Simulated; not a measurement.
# Calculations on SiNH5O3

### Relaxation

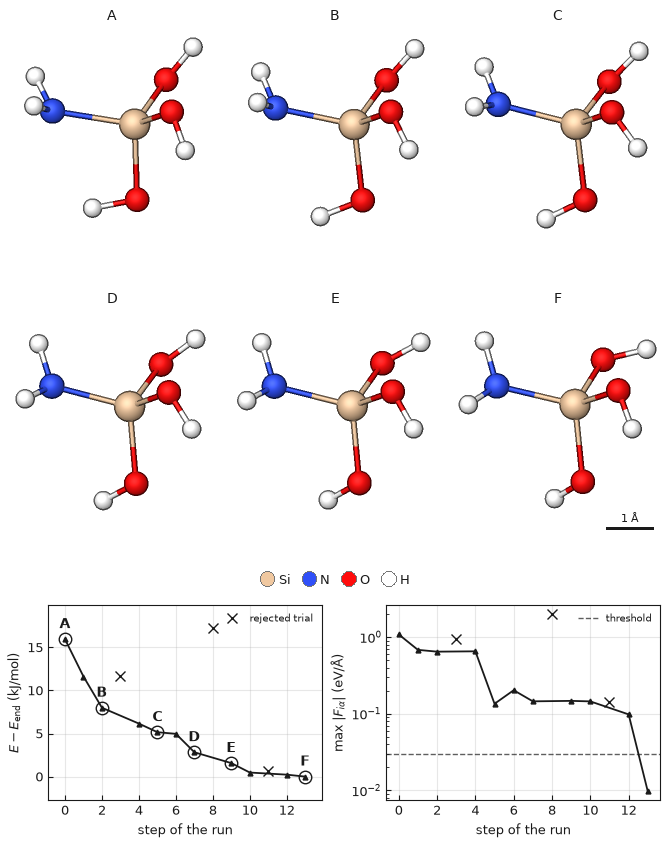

Frames of a relaxation of SiNH5O3, marked on the history of the run. Style: ball-and-stick. Shown at a tilt.

The run was meant to prepare an end point of a later path (reaction) calculation, from a guessed geometry; whether the relaxed structure still is that end point isn't judged here.

Method: RKS PBE-D4/def2-SVP. (no spin polarisation; force threshold 0.03 eV/Å; at most 50 steps)

**Describe the path.**

The atom that moves furthest after the best rigid fit is an H atom (0.56 Å). By element the largest moves are H 0.56 Å, O 0.28 Å, N 0.18 Å, Si 0.15 Å. Near-neighbour distances that change, for instance: N–Si 1.787 → 1.722 Å, H–N 1.028 → 1.022 Å, O–Si 1.672 → 1.677 Å. Among the angles between lasting bonds that change: Si–O–H 99.9° → 112.9°, O–Si–O 110.8° → 102.8°, N–Si–O 101.4° → 109.1°. Among other motions, groups turn about O–Si by about 40°, O–Si by about 40°, N–Si by about 40°. After 10 accepted moves (13 points after the start) the energy has fallen by 16.0 kJ/mol. Largest force component: 1.1 eV/Å at the start, 0.0097 eV/Å at the end. The line search rejected the trial steps at points 3, 8, 11 of the run, counted from 0. From step 0 to 2: an H atom moves most (0.22 Å), energy −7.96 kJ/mol. From step 2 to 5: an H atom moves most (0.17 Å), energy −2.84 kJ/mol. From step 5 to 7: an H atom moves most (0.23 Å), energy −2.33 kJ/mol. From step 7 to 9: an H atom moves most (0.10 Å), energy −1.26 kJ/mol. From step 9 to 13: an H atom moves most (0.20 Å), energy −1.57 kJ/mol.

```csv
step,"E − E(0), kJ/mol","largest force component, eV/Å",note
0,0.00,1.0829,
1,-4.33,0.6814,
2,-7.96,0.6454,
3,-4.32,0.9513,rejected
4,-9.80,0.6519,
5,-10.80,0.1349,
6,-10.98,0.2027,
7,-13.12,0.1451,
8,1.25,2.0214,rejected
9,-14.38,0.1472,
10,-15.48,0.1450,
11,-15.33,0.1430,rejected
12,-15.72,0.0981,
13,-15.95,0.0097,
```

### Relaxation

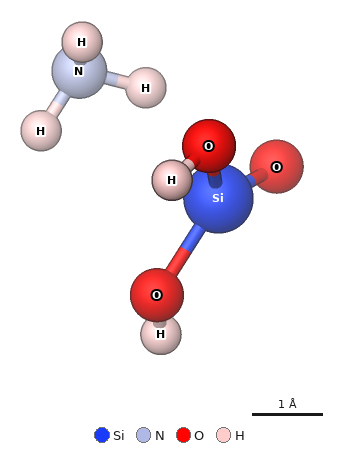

This is the input geometry for a relaxation of SiNH5O3. Style: ball-and-stick. Shown from a free direction.

The run was meant to prepare an end point of a later path (reaction) calculation, from a guessed geometry; whether the relaxed structure still is that end point isn't judged here.

Level of theory: RKS PBE-D4/def2-SVP.

The input:
```yaml
crystal:
  periodic: [false, false, false]
  atoms:
    - { symbol: Si, position_ang: [-1.050806, -0.306339, -0.063573] }
    - { symbol: "N", position_ang: [1.982719, 0.012841, -0.656248] }
    - { symbol: O, position_ang: [-0.973993, -0.746243, -1.545492] }
    - { symbol: H, position_ang: [1.239194, -0.287178, -1.299735] }
    - { symbol: O, position_ang: [-1.428379, 1.199681, 0.529836] }
    - { symbol: O, position_ang: [-0.861403, -1.259513, 1.270722] }
    - { symbol: H, position_ang: [1.969909, -0.623011, 0.151724] }
    - { symbol: H, position_ang: [1.761247, 0.957611, -0.320389] }
    - { symbol: H, position_ang: [-1.625554, 1.841636, -0.178882] }
    - { symbol: H, position_ang: [-1.012734, -0.789486, 2.112037] }
basis:
  gaussian: { orbitals: def2-SVP }
hamiltonian:
  xc: pbe
  dispersion: d4
relax:
  f_tol: 0.03
  max_steps: 50
```

Command:
```bash
dft run input.yaml --threads 2 --pin off --max-ram 3072MiB --backend cpu --events-out ev --progress --plain --runs-dir out
```

What does the optimiser find from here?

The energy falls by 25.0 kcal/mol in 24 accepted moves (31 points after the start). The largest force component goes from 0.36 to 0.012 eV/Å. The line search rejected the trial steps at points 11, 15, 16, 20, 23, 27, 30 of the run, counted from 0. H10 moves most after the best rigid fit: 1.02 Å. Largest moves by element: H 1.02 Å, N 0.78 Å, O 0.67 Å, Si 0.39 Å. Some distances before and after: Si1–N2 3.107 → 1.991 Å, Si1–O6 1.651 → 1.687 Å, Si1–O5 1.662 → 1.687 Å, Si1–O3 1.548 → 1.556 Å. New bonds form, among them: Si1–N2 (3.11 → 1.99 Å). Bond angles that change, for instance: O3–Si1–O5 127.6° → 123.5°, Si1–O6–H10 113.6° → 110.2°, O3–Si1–O6 127.2° → 123.8°. Among other motions, groups turn about Si1–O6 by about 145°, Si1–O5 by about 25°.

History of the run:

```json
{"step": "0", "E − E(0), kcal/mol": "0.00", "largest force component, eV/Å": "0.3592", "note": ""}
{"step": "1", "E − E(0), kcal/mol": "-1.96", "largest force component, eV/Å": "0.5633", "note": ""}
{"step": "2", "E − E(0), kcal/mol": "-3.72", "largest force component, eV/Å": "0.8897", "note": ""}
{"step": "3", "E − E(0), kcal/mol": "-4.08", "largest force component, eV/Å": "1.2092", "note": ""}
{"step": "4", "E − E(0), kcal/mol": "-5.63", "largest force component, eV/Å": "1.0882", "note": ""}
{"step": "5", "E − E(0), kcal/mol": "-13.16", "largest force component, eV/Å": "2.1156", "note": ""}
{"step": "6", "E − E(0), kcal/mol": "-16.80", "largest force component, eV/Å": "3.0212", "note": ""}
{"step": "7", "E − E(0), kcal/mol": "-22.44", "largest force component, eV/Å": "0.4860", "note": ""}
{"step": "8", "E − E(0), kcal/mol": "-22.77", "largest force component, eV/Å": "1.0101", "note": ""}
{"step": "9", "E − E(0), kcal/mol": "-23.63", "largest force component, eV/Å": "0.2847", "note": ""}
{"step": "10", "E − E(0), kcal/mol": "-23.67", "largest force component, eV/Å": "0.4469", "note": ""}
{"step": "11", "E − E(0), kcal/mol": "-21.94", "largest force component, eV/Å": "2.0801", "note": "rejected"}
{"step": "12", "E − E(0), kcal/mol": "-23.85", "largest force component, eV/Å": "0.3482", "note": ""}
{"step": "13", "E − E(0), kcal/mol": "-23.93", "largest force component, eV/Å": "0.0965", "note": ""}
{"step": "14", "E − E(0), kcal/mol": "-24.15", "largest force component, eV/Å": "0.1236", "note": ""}
{"step": "16", "E − E(0), kcal/mol": "-24.07", "largest force component, eV/Å": "0.3134", "note": "rejected"}
{"step": "17", "E − E(0), kcal/mol": "-24.24", "largest force component, eV/Å": "0.1598", "note": ""}
{"step": "18", "E − E(0), kcal/mol": "-24.42", "largest force component, eV/Å": "0.1565", "note": ""}
{"step": "19", "E − E(0), kcal/mol": "-24.66", "largest force component, eV/Å": "0.1256", "note": ""}
{"step": "20", "E − E(0), kcal/mol": "-24.49", "largest force component, eV/Å": "0.9311", "note": "rejected"}
{"step": "21", "E − E(0), kcal/mol": "-24.76", "largest force component, eV/Å": "0.0955", "note": ""}
{"step": "22", "E − E(0), kcal/mol": "-24.87", "largest force component, eV/Å": "0.1322", "note": ""}
{"step": "23", "E − E(0), kcal/mol": "-24.76", "largest force component, eV/Å": "0.2359", "note": "rejected"}
{"step": "24", "E − E(0), kcal/mol": "-24.92", "largest force component, eV/Å": "0.1431", "note": ""}
{"step": "25", "E − E(0), kcal/mol": "-24.97", "largest force component, eV/Å": "0.0502", "note": ""}
{"step": "27", "E − E(0), kcal/mol": "-25.00", "largest force component, eV/Å": "0.2787", "note": "rejected"}
{"step": "28", "E − E(0), kcal/mol": "-25.03", "largest force component, eV/Å": "0.0327", "note": ""}
{"step": "29", "E − E(0), kcal/mol": "-25.03", "largest force component, eV/Å": "0.0346", "note": ""}
{"step": "30", "E − E(0), kcal/mol": "-25.02", "largest force component, eV/Å": "0.1691", "note": "rejected"}
{"step": "31", "E − E(0), kcal/mol": "-25.04", "largest force component, eV/Å": "0.0119", "note": ""}
```

The structure at the end:

```xyz
10

Si   -0.7005   -0.1418   -0.0364
N     1.2555    0.0196   -0.3737
O    -1.3386   -0.8775   -1.2504
H     1.4475   -0.3918   -1.2978
O    -0.8999    1.5061    0.2619
O    -0.4716   -0.8505    1.4770
H     1.7847   -0.4936    0.3456
H     1.5456    1.0077   -0.3715
H    -1.5942    1.8660   -0.3181
H    -1.0284   -1.6442    1.5635
```

After the run, drawn alike:

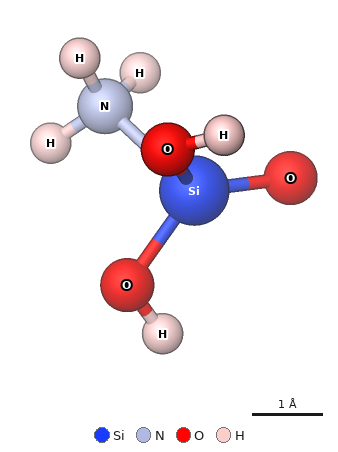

Limits of the set-up: the start holds two separate molecules, 2.3 Å apart at their closest, whose relative position is a soft coordinate.

### Path

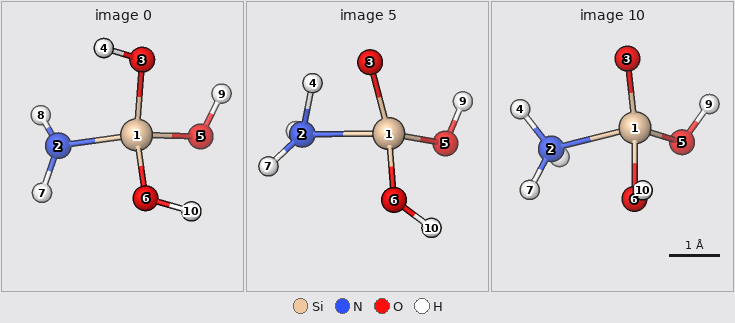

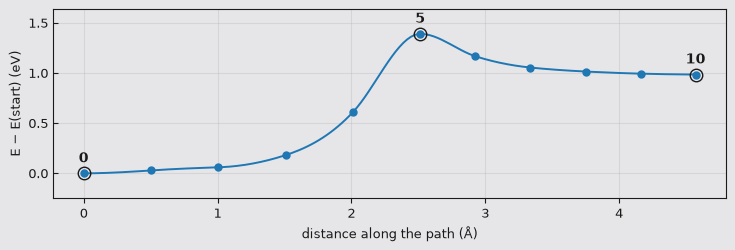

A nudged-elastic-band calculation for SiNH$_{5}$O$_{3}$. Images are numbered from 0 (start) to 10 (end). The picture is a ball-and-stick view, seen from a free direction.

The calculation used an electronic-structure code, RKS PBE-D4/def2-SVP. Set-up: 9 movable images; climbing image; force threshold 0.05 eV/Å; iteration limit 60; starting path through a guess of the saddle point.

Q: Describe the mechanism and the energy profile.

A: The energy climbs by 1.39 eV to image 5 and then falls by 0.41 eV, so the end point sits at +0.99 eV. A hydrogen atom shifts from one atom to another. Breaking: O3–H4 (0.97 → 1.42 at the top → 2.83 Å). Forming: N2–H4 (2.86 → 1.22 at the top → 1.03 Å). The band converged in 13 iterations. The largest component of the band force went from 32 to 0.028 eV/Å. The climbing image converged on the top of the path. Its vibrational analysis gives one imaginary mode (1104i cm⁻¹), as a transition state must have.

Cost: 99 s on 2 threads of Intel(R) Xeon(R) 6985P-C CPU @ 2.30GHz (Granite Rapids) (shared host), peak memory 0.16 GiB.
